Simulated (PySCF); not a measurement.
**C3H8BP: core binding energies at several levels of theory**

How much do the core binding energies of C3H8BP (`C#CC[BH2-][PH3+]`) depend on the level of theory, and what does each level cost?

Computed with PySCF 2.14.0, with density-fitted response routines of our own, on a single molecule in the gas phase. Atoms are numbered from 0 throughout.

## (1) The starting structure

13 atoms, charge 0, multiplicity 1; geometry from: GFN2-xTB. The atoms were then displaced at random by about 0.01 Å, so the start is not that level's minimum.

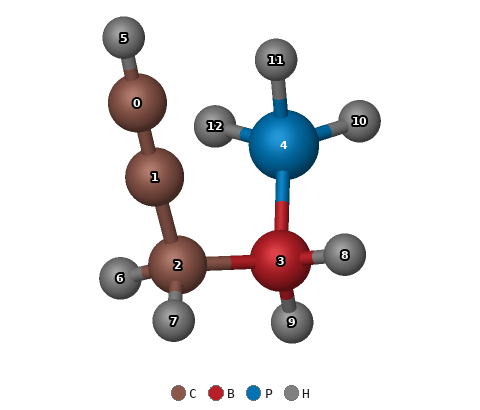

As it starts; carbon brown, boron red, phosphorus blue, hydrogen grey, atoms numbered; sticks join atoms by distance.

## (2) Geometry optimisation at PBE0-D3(BJ)/def2-SVP

What the job is given:

```
{"job": {"xc": "PBE0", "basis": "def2-SVP", "d3": "d3bj", "grid": 1, "shake": 0.01, "kind": "geom"}, "charge": 0, "multiplicity": 1}
C      2.382270     0.475470     0.309490
C      1.494390    -0.336190     0.249130
C      0.395860    -1.284080     0.164950
B     -0.829750    -0.687710    -0.682120
P     -1.168570     1.060120     0.040810
H      3.145410     1.197740     0.351470
H      0.133180    -1.549200     1.195410
H      0.803770    -2.188400    -0.303450
H     -0.637610    -0.493030    -1.815090
H     -1.879370    -1.295490    -0.486530
H     -2.241540     1.834670    -0.371210
H     -0.177850     2.028620    -0.064150
H     -1.414370     1.220600     1.400960
```

The run is started by

```sh
$ OMP_NUM_THREADS=1 python probes_run.py task.json out
```

The driver reads the jobs from task.json and runs them one after another.

Output:

```text
step   0  E = -484.72442369  max force = 0.025499
step   1  E = -484.73083766  max force = 0.005801
step   2  E = -484.73106986  max force = 0.001820
step   3  E = -484.73110589  max force = 0.000478
step   4  E = -484.73111437  max force = 0.000695
step   5  E = -484.73112093  max force = 0.000427
optimisation converged
```

It took 28 s on 1 thread of Arm Neoverse V1, shared host; peak memory 0.47 GiB.

The steps of the relaxation:

| step | energy from step 0 (eV) | largest force component (eV/Å) |
| --- | --- | --- |
| 0 | 0.0000 | 1.3112 |
| 1 | -0.1745 | 0.2983 |
| 2 | -0.1809 | 0.0936 |
| 3 | -0.1818 | 0.0246 |
| 4 | -0.1821 | 0.0357 |
| 5 | -0.1822 | 0.0220 |

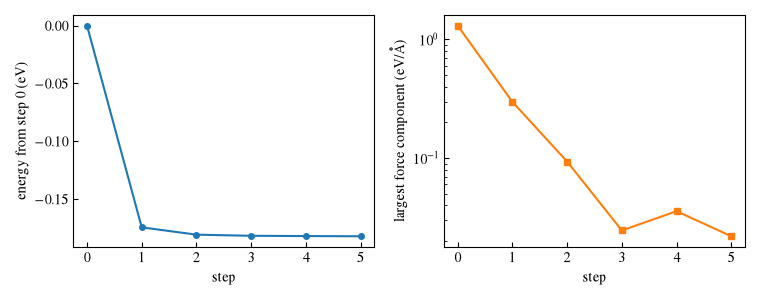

Energy and force, step by step.

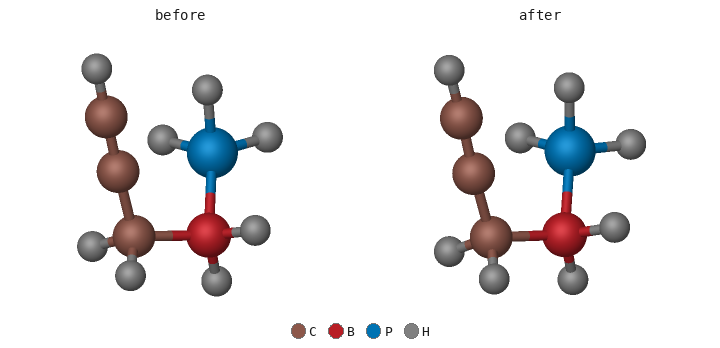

Before and after, at one scale.

Distances of close pairs at the start and the end, largest changes first:

| bond | before (Å) | after (Å) | change (Å) |
| --- | --- | --- | --- |
| B3–H8 | 1.166 | 1.224 | +0.058 |
| P4–H10 | 1.386 | 1.414 | +0.028 |
| B3–P4 | 1.922 | 1.948 | +0.027 |
| P4–H12 | 1.391 | 1.418 | +0.027 |
| C2–B3 | 1.605 | 1.631 | +0.026 |
| P4–H11 | 1.389 | 1.414 | +0.025 |
| C0–H5 | 1.052 | 1.074 | +0.022 |
| C0–C1 | 1.204 | 1.215 | +0.010 |

The end geometry stands in the next job.

| at the end point | value |
| --- | --- |
| point group (found at 0.08 Å tolerance) | C1 |
| rotational constants (GHz, main isotopes) | 6.007, 2.458, 1.872 |
| dipole moment (D) | 3.85 |

## (3) Core-electron binding energies: SCAN, X2C

What the job is given:

```
{"job": {"kind": "xps"}, "charge": 0, "multiplicity": 1}
C      2.362775     0.434757     0.333940
C      1.476116    -0.392117     0.258875
C      0.350477    -1.304979     0.164410
B     -0.940365    -0.666466    -0.600180
P     -1.294267     1.117107     0.099546
H      3.177224     1.130862     0.403431
H      0.081747    -1.651395     1.177574
H      0.651163    -2.207919    -0.393928
H     -0.765783    -0.404960    -1.783098
H     -1.995967    -1.252458    -0.402928
H     -2.429744     1.750824    -0.456882
H     -0.305070     2.109520    -0.091728
H     -1.560215     1.286387     1.482085
```

Method: delta-SCF UKS SCAN, pcX-2 on the ionised atom, pcseg-1 elsewhere, spin-free X2C.

Output:

```text
ground state, core basis on atom 0 (C), 145 functions
  cycle   1  E = -485.85812293  |g| = 5.21e-01
  cycle   2  E = -485.78883359  |g| = 6.85e-01
  cycle   3  E = -485.93557095  |g| = 2.06e-01
  cycle   4  E = -485.94569918  |g| = 7.02e-02
  cycle   5  E = -485.94691355  |g| = 1.46e-02
  cycle   6  E = -485.94696689  |g| = 4.56e-03
  cycle   7  E = -485.94697275  |g| = 1.03e-03
  cycle   8  E = -485.94697349  |g| = 2.74e-04
  E(ground) = -485.97533077 Eh
hole in C 1s of atom 0
  cycle   1  E = -474.72565018  |g| = 1.50e+00
  cycle   2  E = -472.95312629  |g| = 2.22e+00
  cycle   3  E = -475.11978957  |g| = 5.35e-01
  cycle   4  E = -475.23132362  |g| = 3.40e-01
  cycle   5  E = -475.29941803  |g| = 1.12e-01
  cycle   6  E = -475.30395766  |g| = 4.87e-02
  cycle   7  E = -475.30517060  |g| = 1.76e-02
  cycle   8  E = -475.30546681  |g| = 7.56e-03
  cycle   9  E = -475.30558890  |g| = 5.17e-03
  cycle  10  E = -475.30565309  |g| = 2.11e-03
  cycle  11  E = -475.30565736  |g| = 8.90e-04
  cycle  12  E = -475.30565687  |g| = 2.42e-04
  E(ion) = -475.33297030 Eh   <S^2> = 0.8221   hole on atom = 1.000   binding energy = 289.593 eV
ground state, core basis on atom 1 (C), 145 functions
  cycle   1  E = -485.94706492  |g| = 6.55e-02
  cycle   2  E = -485.94513342  |g| = 9.23e-02
  cycle   3  E = -485.94679430  |g| = 4.70e-02
  cycle   4  E = -485.94736100  |g| = 8.37e-03
  cycle   5  E = -485.94738321  |g| = 6.09e-04
  cycle   6  E = -485.94738152  |g| = 2.30e-04
  E(ground) = -485.97597425 Eh
hole in C 1s of atom 1
  cycle   1  E = -474.70915162  |g| = 1.51e+00
  cycle   2  E = -473.60816622  |g| = 2.03e+00
  cycle   3  E = -474.97178384  |g| = 8.13e-01
  cycle   4  E = -475.18255594  |g| = 3.99e-01
  cycle   5  E = -475.26592470  |g| = 1.38e-01
  cycle   6  E = -475.27844417  |g| = 3.36e-02
  cycle   7  E = -475.27946593  |g| = 1.44e-02
  cycle   8  E = -475.27988469  |g| = 9.43e-03
  cycle   9  E = -475.28020114  |g| = 6.06e-03
  cycle  10  E = -475.28033913  |g| = 3.17e-03
  cycle  11  E = -475.28036499  |g| = 1.42e-03
  cycle  12  E = -475.28036876  |g| = 7.36e-04
  cycle  13  E = -475.28036990  |g| = 3.54e-04
  E(ion) = -475.30782920 Eh   <S^2> = 0.8745   hole on atom = 1.000   binding energy = 290.295 eV
ground state, core basis on atom 2 (C), 145 functions
  cycle   1  E = -485.94265294  |g| = 6.01e-02
  cycle   2  E = -485.94215684  |g| = 4.93e-02
  cycle   3  E = -485.94202176  |g| = 5.36e-02
  cycle   4  E = -485.94275170  |g| = 1.31e-02
  cycle   5  E = -485.94279362  |g| = 5.97e-04
  cycle   6  E = -485.94279230  |g| = 1.31e-04
  E(ground) = -485.97045429 Eh
hole in C 1s of atom 2
  cycle   1  E = -474.70549877  |g| = 1.51e+00
  cycle   2  E = -473.84266053  |g| = 1.90e+00
  cycle   3  E = -475.03270371  |g| = 6.79e-01
  cycle   4  E = -475.13240768  |g| = 5.09e-01
  cycle   5  E = -475.27206486  |g| = 7.21e-02
  cycle   6  E = -475.27426099  |g| = 2.31e-02
  cycle   7  E = -475.27456811  |g| = 6.16e-03
  cycle   8  E = -475.27460397  |g| = 3.27e-03
  cycle   9  E = -475.27461942  |g| = 2.10e-03
  cycle  10  E = -475.27463269  |g| = 1.39e-03
  cycle  11  E = -475.27464197  |g| = 9.26e-04
  cycle  12  E = -475.27464632  |g| = 5.48e-04
  cycle  13  E = -475.27464788  |g| = 2.46e-04
  E(ion) = -475.30172473 Eh   <S^2> = 0.7718   hole on atom = 1.000   binding energy = 290.311 eV
ground state, core basis on atom 3 (B), 145 functions
  cycle   1  E = -485.93457318  |g| = 5.07e-02
  cycle   2  E = -485.93435677  |g| = 3.67e-02
  cycle   3  E = -485.93459293  |g| = 2.44e-02
  cycle   4  E = -485.93470941  |g| = 1.59e-02
  cycle   5  E = -485.93477536  |g| = 8.16e-04
  cycle   6  E = -485.93477758  |g| = 2.44e-04
  E(ground) = -485.96408039 Eh
hole in B 1s of atom 3
  cycle   1  E = -478.37334793  |g| = 1.18e+00
  cycle   2  E = -477.31029767  |g| = 1.73e+00
  cycle   3  E = -478.70750035  |g| = 4.04e-01
  cycle   4  E = -478.69748079  |g| = 4.30e-01
  cycle   5  E = -478.79473406  |g| = 1.24e-01
  cycle   6  E = -478.80324730  |g| = 2.12e-02
  cycle   7  E = -478.80351731  |g| = 5.74e-03
  cycle   8  E = -478.80355072  |g| = 2.69e-03
  cycle   9  E = -478.80355796  |g| = 1.51e-03
  cycle  10  E = -478.80356174  |g| = 8.87e-04
  cycle  11  E = -478.80356415  |g| = 4.39e-04
  E(ion) = -478.83418537 Eh   <S^2> = 0.7751   hole on atom = 1.000   binding energy = 194.014 eV
ground state, core basis on atom 4 (P), 156 functions
  cycle   1  E = -486.05793720  |g| = 3.39e-01
  cycle   2  E = -486.05790200  |g| = 3.05e-02
  cycle   3  E = -486.05763868  |g| = 4.16e-02
  cycle   4  E = -486.05813675  |g| = 1.40e-02
  cycle   5  E = -486.05818427  |g| = 4.84e-03
  cycle   6  E = -486.05819015  |g| = 5.82e-04
  cycle   7  E = -486.05818972  |g| = 7.63e-05
  E(ground) = -486.05576131 Eh
hole in P 1s of atom 4
  cycle   1  E = -405.83934870  |g| = 4.72e+00
  cycle   2  E = -401.65115230  |g| = 2.95e+00
  cycle   3  E = -386.12380499  |g| = 4.41e+00
  cycle   4  E = -406.40003376  |g| = 9.17e-01
  cycle   5  E = -406.92048813  |g| = 2.92e-01
  cycle   6  E = -406.95099257  |g| = 2.22e-01
  cycle   7  E = -406.96911953  |g| = 1.34e-01
  cycle   8  E = -406.97851083  |g| = 3.65e-02
  cycle   9  E = -406.97925788  |g| = 1.10e-02
  cycle  10  E = -406.97933644  |g| = 2.06e-03
  cycle  11  E = -406.97933880  |g| = 7.04e-04
  cycle  12  E = -406.97933912  |g| = 2.25e-04
  E(ion) = -406.97822417 Eh   <S^2> = 0.7520   hole on atom = 1.000   binding energy = 2151.809 eV
hole in P 2p of atom 4
  cycle   1  E = -480.57664445  |g| = 1.39e+00
  cycle   2  E = -476.26307888  |g| = 2.26e+00
  cycle   3  E = -479.84775857  |g| = 1.30e+00
  cycle   4  E = -480.85967807  |g| = 3.50e-01
  cycle   5  E = -480.86150693  |g| = 3.93e-01
  cycle   6  E = -480.94686931  |g| = 1.64e-01
  cycle   7  E = -480.95833413  |g| = 6.61e-02
  cycle   8  E = -480.96083925  |g| = 1.16e-02
  cycle   9  E = -480.96092487  |g| = 3.09e-03
  cycle  10  E = -480.96093109  |g| = 9.24e-04
  cycle  11  E = -480.96093139  |g| = 3.81e-04
  E(ion) = -480.96878402 Eh   <S^2> = 0.7534   hole on atom = 1.002   binding energy = 138.424 eV
  2p3/2 = 138.203 eV   2p1/2 = 139.095 eV
```

Run time: 43 s. Hardware: 1 thread of Arm Neoverse V1, shared host; peak memory 0.6 GiB.

Binding energies by hole, beside the orbital energy of the ground state; the difference holds orbital relaxation and, for a density functional, its self-interaction error:

| hole | stands for | environment | ΔSCF (eV; 2p as the shell's mean) | −ε (eV) | ⟨S²⟩ |
| --- | --- | --- | --- | --- | --- |
| C1s on C0 | C0 | terminal alkyne carbon | 289.59 | 273.0 | 0.822 |
| C1s on C1 | C1 | alkyne carbon | 290.30 (doubtful) | 273.4 | 0.875 |
| C1s on C2 | C2 | propargylic sp3 CH2 bonded to B | 290.31 | 273.4 | 0.772 |
| B1s on B3 | B3 | boron bonded to C, P, 2 H | 194.01 | 178.8 | 0.775 |
| P1s on P4 | P4 | phosphorus bonded to B, 3 H | 2151.81 | 2094.4 | 0.752 |
| P2p on P4 | P4 | phosphorus bonded to B, 3 H | 138.50 | 127.3 | 0.753 |

Doubtful: the ion did not converge, its hole moved, or its ⟨S²⟩ is well above 0.75.

With the spin-orbit splitting: P4 2p3/2 138.20, 2p1/2 139.10 eV. The table gives each 2p level as the mean over the whole 2p shell (two parts 2p3/2, one part 2p1/2), which differs a little from the single hole in the log.

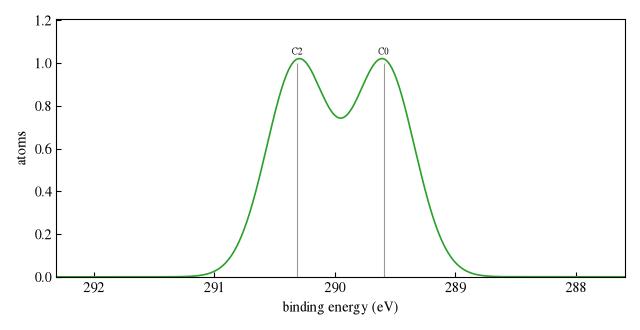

The C1s photoelectron lines, weighted by the number of atoms. Only 2 of the 3 C atoms are covered by sound results. Lines are broadened to a width of 0.60 eV (Gaussian).

## (4) Core-electron binding energies: B3LYP, X2C

The job, as its differences from that of step 3:

```diff
@@ -1,2 +1,2 @@
-{"job": {"kind": "xps"}, "charge": 0, "multiplicity": 1}
+{"job": {"kind": "xps", "xc": "B3LYP"}, "charge": 0, "multiplicity": 1}
 C      2.362775     0.434757     0.333940
```

With the program's defaults for keys left out, this is: delta-SCF UKS B3LYP, pcX-2 on the ionised atom, pcseg-1 elsewhere, spin-free X2C.

Output:

```text
ground state, core basis on atom 0 (C), 145 functions
  cycle   1  E = -485.97899933  |g| = 4.65e-01
  cycle   2  E = -485.96543084  |g| = 5.03e-01
  cycle   3  E = -486.04788497  |g| = 7.82e-02
  cycle   4  E = -486.04844112  |g| = 6.44e-02
  cycle   5  E = -486.04944798  |g| = 1.12e-02
  cycle   6  E = -486.04947937  |g| = 2.63e-03
  cycle   7  E = -486.04948153  |g| = 3.96e-04
  E(ground) = -486.04932823 Eh
hole in C 1s of atom 0
  cycle   1  E = -474.82969955  |g| = 1.51e+00
  cycle   2  E = -473.85152961  |g| = 1.95e+00
  cycle   3  E = -475.25985946  |g| = 5.24e-01
  cycle   4  E = -475.35440519  |g| = 2.88e-01
  cycle   5  E = -475.39755895  |g| = 5.91e-02
  cycle   6  E = -475.39931212  |g| = 2.70e-02
  cycle   7  E = -475.39969230  |g| = 4.52e-03
  cycle   8  E = -475.39973277  |g| = 2.44e-03
  cycle   9  E = -475.39975258  |g| = 1.28e-03
  cycle  10  E = -475.39975514  |g| = 3.77e-04
  E(ion) = -475.39965607 Eh   <S^2> = 0.7763   hole on atom = 1.000   binding energy = 289.792 eV
ground state, core basis on atom 1 (C), 145 functions
  cycle   1  E = -486.04973941  |g| = 4.57e-02
  cycle   2  E = -486.04935745  |g| = 4.47e-02
  cycle   3  E = -486.04959332  |g| = 3.21e-02
  cycle   4  E = -486.04984684  |g| = 4.97e-03
  cycle   5  E = -486.04985351  |g| = 2.76e-04
  E(ground) = -486.04972592 Eh
hole in C 1s of atom 1
  cycle   1  E = -474.81459121  |g| = 1.52e+00
  cycle   2  E = -473.86489026  |g| = 1.99e+00
  cycle   3  E = -475.13452456  |g| = 7.28e-01
  cycle   4  E = -475.31901404  |g| = 3.12e-01
  cycle   5  E = -475.37100876  |g| = 7.29e-02
  cycle   6  E = -475.37422405  |g| = 1.71e-02
  cycle   7  E = -475.37445540  |g| = 5.71e-03
  cycle   8  E = -475.37452811  |g| = 3.27e-03
  cycle   9  E = -475.37458018  |g| = 1.37e-03
  cycle  10  E = -475.37458380  |g| = 3.18e-04
  E(ion) = -475.37449635 Eh   <S^2> = 0.7874   hole on atom = 1.000   binding energy = 290.488 eV
ground state, core basis on atom 2 (C), 145 functions
  cycle   1  E = -486.04495950  |g| = 4.20e-02
  cycle   2  E = -486.04494583  |g| = 1.43e-02
  cycle   3  E = -486.04495548  |g| = 1.29e-02
  cycle   4  E = -486.04499374  |g| = 3.00e-03
  cycle   5  E = -486.04499442  |g| = 3.67e-04
  E(ground) = -486.04479001 Eh
hole in C 1s of atom 2
  cycle   1  E = -474.81357680  |g| = 1.52e+00
  cycle   2  E = -474.17018159  |g| = 1.79e+00
  cycle   3  E = -475.23994452  |g| = 5.25e-01
  cycle   4  E = -475.28318519  |g| = 4.26e-01
  cycle   5  E = -475.37496967  |g| = 4.52e-02
  cycle   6  E = -475.37588561  |g| = 1.30e-02
  cycle   7  E = -475.37598664  |g| = 1.81e-03
  cycle   8  E = -475.37598908  |g| = 8.67e-04
  cycle   9  E = -475.37599004  |g| = 4.03e-04
  E(ion) = -475.37578861 Eh   <S^2> = 0.7593   hole on atom = 1.000   binding energy = 290.318 eV
ground state, core basis on atom 3 (B), 145 functions
  cycle   1  E = -486.03919725  |g| = 3.29e-02
  cycle   2  E = -486.03919882  |g| = 1.17e-02
  cycle   3  E = -486.03920874  |g| = 1.02e-02
  cycle   4  E = -486.03923274  |g| = 3.94e-03
  cycle   5  E = -486.03923753  |g| = 2.55e-04
  E(ground) = -486.03889288 Eh
hole in B 1s of atom 3
  cycle   1  E = -478.46285832  |g| = 1.18e+00
  cycle   2  E = -477.90005782  |g| = 1.47e+00
  cycle   3  E = -478.84796296  |g| = 3.11e-01
  cycle   4  E = -478.85285477  |g| = 3.04e-01
  cycle   5  E = -478.90001723  |g| = 4.76e-02
  cycle   6  E = -478.90117018  |g| = 1.03e-02
  cycle   7  E = -478.90123670  |g| = 1.97e-03
  cycle   8  E = -478.90123996  |g| = 8.38e-04
  cycle   9  E = -478.90124145  |g| = 4.60e-04
  E(ion) = -478.90084512 Eh   <S^2> = 0.7600   hole on atom = 1.000   binding energy = 194.236 eV
ground state, core basis on atom 4 (P), 156 functions
  cycle   1  E = -486.14174785  |g| = 1.93e-01
  cycle   2  E = -486.14186045  |g| = 3.65e-02
  cycle   3  E = -486.14190532  |g| = 1.97e-02
  cycle   4  E = -486.14195808  |g| = 4.80e-03
  cycle   5  E = -486.14196398  |g| = 2.23e-03
  cycle   6  E = -486.14196626  |g| = 1.76e-04
  E(ground) = -486.14198779 Eh
hole in P 1s of atom 4
  cycle   1  E = -405.99334339  |g| = 4.76e+00
  cycle   2  E = -402.16478468  |g| = 2.98e+00
  cycle   3  E = -389.43650449  |g| = 3.55e+00
  cycle   4  E = -406.98924924  |g| = 4.65e-01
  cycle   5  E = -407.05893971  |g| = 3.32e-01
  cycle   6  E = -407.11306493  |g| = 1.59e-01
  cycle   7  E = -407.12300658  |g| = 8.16e-02
  cycle   8  E = -407.12649249  |g| = 1.81e-02
  cycle   9  E = -407.12665537  |g| = 4.99e-03
  cycle  10  E = -407.12666882  |g| = 8.08e-04
  cycle  11  E = -407.12666891  |g| = 2.21e-04
  E(ion) = -407.12670719 Eh   <S^2> = 0.7517   hole on atom = 1.000   binding energy = 2150.115 eV
hole in P 2p of atom 4
  cycle   1  E = -480.68534859  |g| = 1.37e+00
  cycle   2  E = -478.05107578  |g| = 2.19e+00
  cycle   3  E = -480.79088439  |g| = 6.20e-01
  cycle   4  E = -481.04578479  |g| = 1.54e-01
  cycle   5  E = -481.04178593  |g| = 1.79e-01
  cycle   6  E = -481.05827640  |g| = 5.40e-02
  cycle   7  E = -481.05975161  |g| = 1.05e-02
  cycle   8  E = -481.05982013  |g| = 2.98e-03
  cycle   9  E = -481.05982517  |g| = 8.08e-04
  cycle  10  E = -481.05982593  |g| = 2.14e-04
  E(ion) = -481.05985396 Eh   <S^2> = 0.7522   hole on atom = 1.002   binding energy = 138.292 eV
  2p3/2 = 138.062 eV   2p1/2 = 138.948 eV
```

It took 44 s on 1 thread of Arm Neoverse V1, shared host; peak memory 0.58 GiB.

The holes in one table. −ε is the ground-state orbital energy:

| hole | stands for | environment | ΔSCF (eV; 2p as the shell's mean) | −ε (eV) | ⟨S²⟩ |
| --- | --- | --- | --- | --- | --- |
| C1s on C0 | C0 | terminal alkyne carbon | 289.79 | 276.4 | 0.776 |
| C1s on C1 | C1 | alkyne carbon | 290.49 | 276.8 | 0.787 |
| C1s on C2 | C2 | propargylic sp3 CH2 bonded to B | 290.32 | 276.7 | 0.759 |
| B1s on B3 | B3 | boron bonded to C, P, 2 H | 194.24 | 182.4 | 0.760 |
| P1s on P4 | P4 | phosphorus bonded to B, 3 H | 2150.12 | 2103.8 | 0.752 |
| P2p on P4 | P4 | phosphorus bonded to B, 3 H | 138.36 | 129.6 | 0.752 |

With the spin-orbit splitting: P4 2p3/2 138.06, 2p1/2 138.95 eV. The table gives each 2p level as the mean over the whole 2p shell (two parts 2p3/2, one part 2p1/2), which differs a little from the single hole in the log.

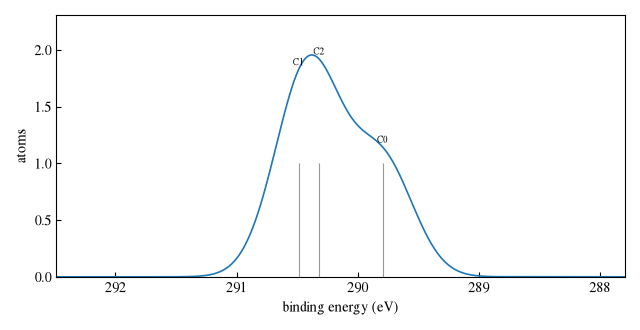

The C1s photoelectron lines, weighted by the number of atoms. Lines are broadened to a width of 0.60 eV (Gaussian).

(Part 1 of 4 ends here.)
